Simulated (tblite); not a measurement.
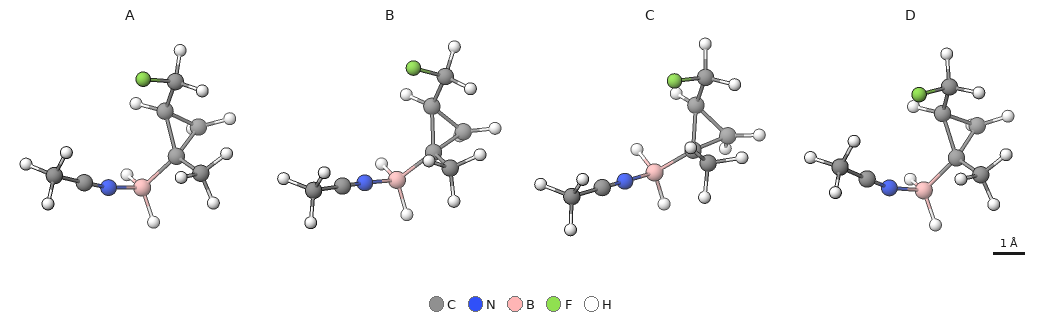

4 geometries from one relaxation of C7H13BFN, in shuffled order. A ball-and-stick model, seen from a free direction.

Theory: GFN2-xTB geometry optimisation, gas phase in tblite. 

Put them in the order of the run, from the start to the converged end.

C, B, A, D. They are steps 0, 63, 98, 177, at +66.2 kJ/mol, +7.28 kJ/mol, +3.38 kJ/mol relative to the last. Over 177 geometry steps the energy falls by 66.2 kJ/mol. The atom that moves furthest after the best rigid fit is an H atom (1.43 Å). Largest moves by element: H 1.43 Å, C 1.03 Å, F 0.82 Å, B 0.66 Å, N 0.35 Å. Among the contacts that change: B–C 1.577 → 1.636 Å, C–H 1.133 → 1.079 Å, C–C 1.482 → 1.428 Å, C–H 1.122 → 1.088 Å. Bond angles that change, for instance: C–N–B 179.2° → 165.7°, C–C–C 113.4° → 122.6°, C–C–H 111.8° → 119.4°. Groups turn about B–C by about 45°, C–C by about 25°.

Cost: the GFN2-xTB geometry optimisation behind this (23 atoms in its input) took 1.3 s of wall time on one thread of Arm Neoverse V2, with a peak memory of 0.18 GiB. The host was shared with other jobs, which can slow a run.
